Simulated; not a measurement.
Run report: GaN₂, geometry relaxation (part 1 of 2)

GaN₂ (slab, 3 atoms in the cell), computed with DFT PBE+D3(BJ), scalar-relativistic, plane waves, PAW, PAW set soft_1, spin-polarised.

The input holds or restrains some coordinates. Figures and captions count atoms from 1; the log counts them from 0 in places.

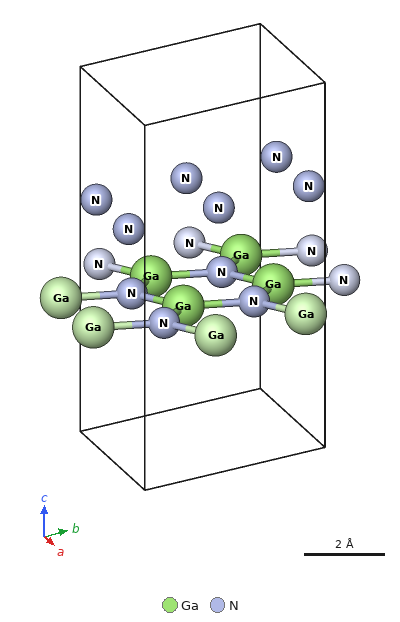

Fig. 1: The input geometry (ball-and-stick view of the 2 × 2 repeat of the cell, with the vacuum cut short, seen slightly off an axis; neighbours outside the cell are drawn fainter).

Input:
```yaml
crystal:
  lattice:
    - [3.2065728708, 0.0, 0.0]
    - [-1.6032864354, 2.7769735652, 0.0]
    - [0.0, 0.0, 15.5]
  atoms:
    - { symbol: Ga, position: [0.3333333333, 0.6666666667, 0.2580645161] }
    - { symbol: "N", position: [0.6666666667, 0.3333333333, 0.2580645161] }
    - { symbol: "N", position: [0.5, 1.0, 0.4193548387], spin: 3.0 }
basis:
  ecutwfc: 420
kpoints:
  mp_grid: { grid: [9, 9, 1] }
hamiltonian:
  xc: pbe
  pseudopotentials: { kind: paw, paw: { folder: soft_1 } }
  dispersion: d3bj
scf:
  occupations: { method: gaussian, width: 0.05 }
output:
  forces: true
  eigenvalues: true
  populations: true
magnetization:
  spin_polarized: true
relax:
  adjacent_minimum: "off"
  f_tol: 0.025
  max_steps: 16
  constraints: [{ sites: [0, 1] }, { sites: [2], fix: xy }]
efield:
  axis: 3
  dipole_correction: true
  ramp_width: 0.04
```

Run on 1 thread of Intel Xeon (Granite Rapids), 32 GiB of memory available, shared host.

Command:
```bash
dft run input.yaml --threads 1 --pin off --max-ram 3072MiB --backend cpu --events-out ev --progress --plain --runs-dir out
```

Log:
```
Engine: dft, x86_64-unknown-linux-gnu
Pseudopotentials: kind: paw
Pseudopotential: Ga, paw, valence charge 13, recommended cutoff 420 eV (normal), [file]
Pseudopotential: N, paw, valence charge 5, recommended cutoff 420 eV (normal), [file]
Functional definition: PBE
  parameter kappa = 0.804
  parameter beta = 0.06672455060314922
  exchange = pbe_x(kappa = kappa, mu = beta*pi^2/3)
  correlation = pbe_c(beta = beta)
Crystal: 3 atoms, lattice volume = 138.021 Å³
Basis set: ecut = 420 eV, 2763 PW (Γ), exchange–correlation on 48×48×216 points (8 copies of the dense FFT grid, shifted against one another)
Bands: 17, of which v1, the nominal top of the filled ones, is band 12 counted from 1 (11 counted from 0)
Symmetry: 2 space group operations
k-points: 25 of 81 (time reversal used)
Non-local potential: Ga, projectors of the file, l = 0: 2, l = 1: 2, l = 2: 3, l = 3: 1
Non-local potential: N, projectors of the file, l = 0: 2, l = 1: 2, l = 2: 1
PAW form: soft (Blöchl's): semilocal exchange-correlation on the pseudo side does not see the compensation charge
PAW one-centre angular grid: Ga, 590 points (default); XC on 64 Gauss nodes
PAW one-centre angular grid: N, 110 points (default); XC on 64 Gauss nodes
Initial density: superposition of atomic densities (neutral atoms: chi_scale 0, normalization atom)
Starting moments: Σ|m| = 3 μB on 1 of 3 sites
Initial wavefunctions: pseudopotential atomic-orbital guess
Functional: x = pbe(κ = 0.804, μ = 0.2195149727645171), c = pbe(β = 0.06672455060314922)
SCF iter   1: F=—  HF=-4548.923190 eV  |F-HF|=—  |Δ(HF+E_count)|=         —  Δρ=3.98e-2 (↑3.98e-2 ↓3.69e-2)  dr2=1.05e1  dr2_m=1.78e-2  M=3.000 μB ∫|m|=3.002 μB  β_m=0.30  ethr=3.10e-3  p=0.000 e·Å  D=4.58e-6 V/Å  ΔV_dip=-0.00 eV  dr2_dipole=7.45e-3  V_vac-E_F(+/−)=7.49/7.49 eV  ⟨swp⟩=6.5  Hψ=4787  notcnv=0
efield: sawtooth ramp at fractional position 0.8187 (placed from the atoms, in the widest stretch of the axis that holds none; the zero of the levels goes with the place), width 0.0400; the density the first Hamiltonian is built on has a dipole p = 0.000 e·Å; the dipole correction subtracts the counter field D = 4.58e-6 V/Å, which shifts the + side's vacuum level by -0.00 eV against the − side's; the planar-averaged density in the ramp window peaks in size at 6.5e-6 e/Å³
preconditioner: auto → none  [insulator: Δε(μ)=1.759 eV  Ē_g=15.071 eV  σ=0.050 eV  W_gap=1.00  n_scr=8 (ndim 8)  ℏωp=15.2 eV  f_vac=0.607  D(μ)=0.00/eV (n_scr^D=0)  ε∞_Penn≈2.0]
SCF iter   2: F=—  HF=-4546.282864 eV  |F-HF|=—  |Δ(HF+E_count)|=    2.64e0  Δρ=1.81e-2 (↑1.17e-2 ↓1.81e-2)  dr2=1.21e0  dr2_m=4.81e-2  M=2.820 μB ∫|m|=2.832 μB  β_m=0.30  ethr=3.10e-3  p=0.032 e·Å  D=4.19e-2 V/Å  ΔV_dip=-0.65 eV  dr2_dipole=2.77e-1  V_vac-E_F(+/−)=5.68/6.33 eV  ⟨swp⟩=3.0  Hψ=2256  notcnv=0  defer=65  κ⁻¹=1.0e0(r=1)
preconditioner: auto → LDOS  [metal: Δε(μ)=0.042 eV  Ē_g=14.530 eV  σ=0.050 eV  W_gap=0.43  n_scr=8 (ndim 8)  ℏωp=15.2 eV  f_vac=0.618  D(μ)=1.75/eV (n_scr^D=6)]
spin=Collinear: LDOS preconditioning applied to the charge; magnetization (m = ρ↑ − ρ↓) channel mixes plain (no charge-response kernel on spin).
SCF iter   3: F=—  HF=-4546.263712 eV  |F-HF|=—  |Δ(HF+E_count)|=   1.92e-2  Δρ=9.51e-3 (↑9.51e-3 ↓8.33e-3)  dr2=3.19e-1  dr2_m=1.81e-2  M=3.000 μB ∫|m|=3.008 μB  β_m=0.30  ethr=3.10e-3  p=-0.002 e·Å  D=-2.10e-3 V/Å  ΔV_dip=0.03 eV  dr2_dipole=2.48e-2  V_vac-E_F(+/−)=6.16/6.13 eV  ⟨swp⟩=2.1  Hψ=1453  notcnv=0  defer=65  κ⁻¹=1.8e-2(r=2)
SCF iter   4: F=—  HF=-4546.235840 eV  |F-HF|=—  |Δ(HF+E_count)|=   2.79e-2  Δρ=7.14e-3 (↑4.05e-3 ↓7.14e-3)  dr2=1.46e-1  dr2_m=1.63e-2  M=3.000 μB ∫|m|=3.011 μB  β_m=0.30  ethr=1.39e-3  p=-0.027 e·Å  D=-3.55e-2 V/Å  ΔV_dip=0.55 eV  dr2_dipole=3.09e-2  V_vac-E_F(+/−)=5.88/5.33 eV  ⟨swp⟩=2.5  Hψ=1453  notcnv=0  defer=67  κ⁻¹=2.8e-3(r=3)
SCF iter   5: F=—  HF=-4546.223524 eV  |F-HF|=—  |Δ(HF+E_count)|=   1.23e-2  Δρ=2.46e-3 (↑2.41e-3 ↓2.46e-3)  dr2=1.68e-2  dr2_m=5.84e-3  M=3.000 μB ∫|m|=3.014 μB  β_m=1.00  ethr=6.34e-4  p=-0.056 e·Å  D=-7.31e-2 V/Å  ΔV_dip=1.13 eV  dr2_dipole=4.25e-3  V_vac-E_F(+/−)=6.04/4.90 eV  ⟨swp⟩=2.3  Hψ=1136  notcnv=0  defer=67  κ⁻¹=4.3e-5(r=4)
SCF iter   6: F=—  HF=-4546.227436 eV  |F-HF|=—  |Δ(HF+E_count)|=   3.91e-3  Δρ=9.23e-4 (↑9.23e-4 ↓7.64e-4)  dr2=6.90e-3  dr2_m=3.33e-4  M=3.000 μB ∫|m|=3.023 μB  β_m=1.00  ethr=7.32e-5  p=-0.067 e·Å  D=-8.78e-2 V/Å  ΔV_dip=1.36 eV  dr2_dipole=1.62e-3  V_vac-E_F(+/−)=6.14/4.78 eV  ⟨swp⟩=2.7  Hψ=1448  notcnv=0  defer=67  κ⁻¹=2.3e-5(r=5)
SCF iter   7: F=—  HF=-4546.227310 eV  |F-HF|=—  |Δ(HF+E_count)|=   1.25e-4  Δρ=4.29e-4 (↑4.29e-4 ↓3.00e-4)  dr2=3.53e-4  dr2_m=1.01e-4  M=3.000 μB ∫|m|=3.025 μB  β_m=1.00  ethr=3.00e-5  p=-0.076 e·Å  D=-9.97e-2 V/Å  ΔV_dip=1.55 eV  dr2_dipole=5.13e-5  V_vac-E_F(+/−)=6.23/4.68 eV  ⟨swp⟩=2.5  Hψ=1049  notcnv=0  defer=67  κ⁻¹=8.4e-6(r=6)
SCF iter   8: F=—  HF=-4546.227564 eV  |F-HF|=—  |Δ(HF+E_count)|=   2.53e-4  Δρ=1.92e-4 (↑1.92e-4 ↓1.66e-4)  dr2=4.08e-5  dr2_m=1.92e-5  M=3.000 μB ∫|m|=3.026 μB  β_m=1.00  ethr=1.53e-6  p=-0.077 e·Å  D=-1.01e-1 V/Å  ΔV_dip=1.57 eV  dr2_dipole=6.33e-7  V_vac-E_F(+/−)=6.23/4.66 eV  ⟨swp⟩=3.0  Hψ=1519  notcnv=0  defer=67  κ⁻¹=9.7e-7(r=7)
SCF iter   9: F=—  HF=-4546.227675 eV  |F-HF|=—  |Δ(HF+E_count)|=   1.12e-4  Δρ=5.55e-5 (↑5.23e-5 ↓5.55e-5)  dr2=9.92e-6  dr2_m=1.24e-6  M=3.000 μB ∫|m|=3.026 μB  β_m=1.20  ethr=6.79e-8  p=-0.077 e·Å  D=-1.01e-1 V/Å  ΔV_dip=1.56 eV  dr2_dipole=1.26e-6  V_vac-E_F(+/−)=6.23/4.66 eV  ⟨swp⟩=9.7  Hψ=5050  notcnv=0
Mixer restart at iter 9: flushing history
spin-set hold released at iteration 9 (site moments contracting): the magnetisation degrees of freedom join the quasi-Newton model from the next iteration; the mixer history was flushed
SCF iter  10: F=—  HF=-4546.227723 eV  |F-HF|=—  |Δ(HF+E_count)|=   4.75e-5  Δρ=3.29e-5 (↑3.29e-5 ↓3.02e-5)  dr2=3.38e-6  dr2_m=8.95e-8  M=3.000 μB ∫|m|=3.026 μB  β_m=0.64  ethr=4.31e-8  p=-0.077 e·Å  D=-1.01e-1 V/Å  ΔV_dip=1.56 eV  dr2_dipole=3.27e-7  V_vac-E_F(+/−)=6.23/4.66 eV  ⟨swp⟩=5.4  Hψ=3379  notcnv=0
density mixer auto → msr1: a metal under ldos (density of states about μ 0.32 of a free-electron gas's, 8 screened modes)
SCF iter  11: F=—  HF=-4546.227780 eV  |F-HF|=—  |Δ(HF+E_count)|=   5.70e-5  Δρ=4.20e-5 (↑4.05e-5 ↓4.20e-5)  dr2=7.13e-7  dr2_m=2.03e-6  M=3.000 μB ∫|m|=3.026 μB  β_m=0.81  ethr=1.47e-8  p=-0.077 e·Å  D=-1.00e-1 V/Å  ΔV_dip=1.56 eV  dr2_dipole=1.06e-7  V_vac-E_F(+/−)=6.22/4.67 eV  ⟨swp⟩=7.7  Hψ=3920  notcnv=0
SCF iter  12: F=-4546.227780 eV  HF=-4546.227782 eV  |F-HF|=1.74e-6  |Δ(HF+E_count)|=   2.37e-6  Δρ=2.63e-5 (↑1.56e-5 ↓2.63e-5)  dr2=2.13e-6  dr2_m=1.63e-7  M=3.000 μB ∫|m|=3.026 μB  ethr=3.10e-9  p=-0.077 e·Å  D=-1.01e-1 V/Å  ΔV_dip=1.56 eV  dr2_dipole=1.02e-8  V_vac-E_F(+/−)=6.22/4.66 eV  ⟨swp⟩=6.0  Hψ=3364  notcnv=0
SCF 1 converged in 12 iterations: F = -4546.227780 eV  dr2 = 2.13e-6
  greatest PAW one-centre occupation: 0.996 electrons in one spin orbital (limit 2), on the Ga atom at site 0 (counted from 0), in its partial waves of l = 2
relax step   1: F+E_penalty+E_count = -4546.22778031 eV  Δ(F+E_penalty+E_count) = +0.000e0 eV  max|allowed force component| = 1.117e-1 eV/Å  Δτ_max = 0.0000 Å  (12 SCF iters, dr2 threshold 1.56e-5 eV, accepted)
Initial density: handed on by an earlier stage of this run
Starting moments: Σ|m| = 3 μB on 1 of 3 sites; this step starts from the density that it was given
Initial wavefunctions: those handed on with the density
iter 1 solved again at ethr=7.23e-6 eV; its pass at ethr=3.10e-3 eV (dr2=1.66e-3 eV) is discarded
SCF iter   1: F=—  HF=-4546.231266 eV  |F-HF|=—  |Δ(HF+E_count)|=         —  Δρ=1.20e-3 (↑1.15e-3 ↓1.20e-3)  dr2=1.66e-3  dr2_m=1.29e-3  M=3.000 μB ∫|m|=3.029 μB  β_m=1.20  ethr=7.23e-6  p=-0.077 e·Å  D=-1.01e-1 V/Å  ΔV_dip=1.56 eV  dr2_dipole=1.83e-4  V_vac-E_F(+/−)=6.23/4.67 eV  ⟨swp⟩=1.5  Hψ=3292  notcnv=0  defer=67
efield: sawtooth ramp at fractional position 0.8187 (handed on by an earlier solve), width 0.0400; the density the first Hamiltonian is built on has a dipole p = -0.077 e·Å; the dipole correction subtracts the counter field D = -1.01e-1 V/Å, which shifts the + side's vacuum level by +1.56 eV against the − side's; the planar-averaged density in the ramp window peaks in size at 7.4e-6 e/Å³
preconditioner: auto → none  [insulator: Δε(μ)=0.862 eV  Ē_g=14.541 eV  σ=0.050 eV  W_gap=1.00  n_scr=8 (ndim 8)  ℏωp=15.2 eV  f_vac=0.625  D(μ)=0.00/eV (n_scr^D=0)  ε∞_Penn≈2.1]
SCF iter   2: F=—  HF=-4546.232813 eV  |F-HF|=—  |Δ(HF+E_count)|=   1.55e-3  Δρ=4.83e-4 (↑3.75e-4 ↓4.83e-4)  dr2=4.61e-4  dr2_m=3.81e-5  M=3.000 μB ∫|m|=3.026 μB  β_m=1.20  ethr=7.21e-6  p=-0.072 e·Å  D=-9.41e-2 V/Å  ΔV_dip=1.46 eV  dr2_dipole=4.87e-5  V_vac-E_F(+/−)=6.18/4.72 eV  ⟨swp⟩=2.4  Hψ=1348  notcnv=0  defer=67  κ⁻¹=1.0e0(r=1)
density mixer auto → broyden: gapped, with few screened modes (density of states about μ 0.31 of a free-electron gas's, 8 screened modes)
SCF iter   3: F=—  HF=-4546.232884 eV  |F-HF|=—  |Δ(HF+E_count)|=   7.10e-5  Δρ=2.79e-4 (↑2.66e-4 ↓2.79e-4)  dr2=1.34e-4  dr2_m=1.67e-6  M=3.000 μB ∫|m|=3.026 μB  β_m=1.20  ethr=2.00e-6  p=-0.074 e·Å  D=-9.69e-2 V/Å  ΔV_dip=1.50 eV  dr2_dipole=1.88e-6  V_vac-E_F(+/−)=6.20/4.70 eV  ⟨swp⟩=2.1  Hψ=929  notcnv=0  defer=67  κ⁻¹=3.2e-2(r=2)
SCF iter   4: F=—  HF=-4546.232924 eV  |F-HF|=—  |Δ(HF+E_count)|=   4.05e-5  Δρ=1.46e-4 (↑1.46e-4 ↓1.30e-4)  dr2=2.62e-5  dr2_m=7.62e-7  M=3.000 μB ∫|m|=3.026 μB  β_m=1.20  ethr=5.83e-7  p=-0.073 e·Å  D=-9.62e-2 V/Å  ΔV_dip=1.49 eV  dr2_dipole=6.81e-8  V_vac-E_F(+/−)=6.19/4.70 eV  ⟨swp⟩=2.0  Hψ=909  notcnv=0  defer=67  κ⁻¹=9.7e-3(r=3)
SCF iter   5: F=—  HF=-4546.232947 eV  |F-HF|=—  |Δ(HF+E_count)|=   2.31e-5  Δρ=6.54e-5 (↑5.92e-5 ↓6.54e-5)  dr2=5.09e-6  dr2_m=5.72e-8  M=3.000 μB ∫|m|=3.026 μB  β_m=1.20  ethr=1.14e-7  p=-0.073 e·Å  D=-9.62e-2 V/Å  ΔV_dip=1.49 eV  dr2_dipole=6.53e-8  V_vac-E_F(+/−)=6.19/4.70 eV  ⟨swp⟩=2.0  Hψ=1094  notcnv=0  defer=67  κ⁻¹=8.1e-4(r=4)
SCF iter   6: F=-4546.232954 eV  HF=-4546.232954 eV  |F-HF|=6.13e-7  |Δ(HF+E_count)|=   6.31e-6  Δρ=2.16e-5 (↑2.16e-5 ↓1.85e-5)  dr2=5.78e-7  dr2_m=1.58e-8  M=3.000 μB ∫|m|=3.026 μB  ethr=3.39e-9  p=-0.073 e·Å  D=-9.59e-2 V/Å  ΔV_dip=1.49 eV  dr2_dipole=4.78e-10  V_vac-E_F(+/−)=6.18/4.70 eV  ⟨swp⟩=6.9  Hψ=4197  notcnv=0
SCF 2 converged in 6 iterations: F = -4546.232954 eV  dr2 = 5.78e-7
relax step   2: F+E_penalty+E_count = -4546.23295421 eV  Δ(F+E_penalty+E_count) = -5.174e-3 eV  max|allowed force component| = 5.411e-2 eV/Å  Δτ_max = 0.0632 Å  (6 SCF iters, dr2 threshold 7.80e-7 eV, accepted)
```

Timing: the PBE+D3(BJ) relaxation behind this (3 atoms in its input) took 22 s of wall time on one thread of Intel Xeon 6975P-C (Granite Rapids). The machine was shared, and the program was a development build.
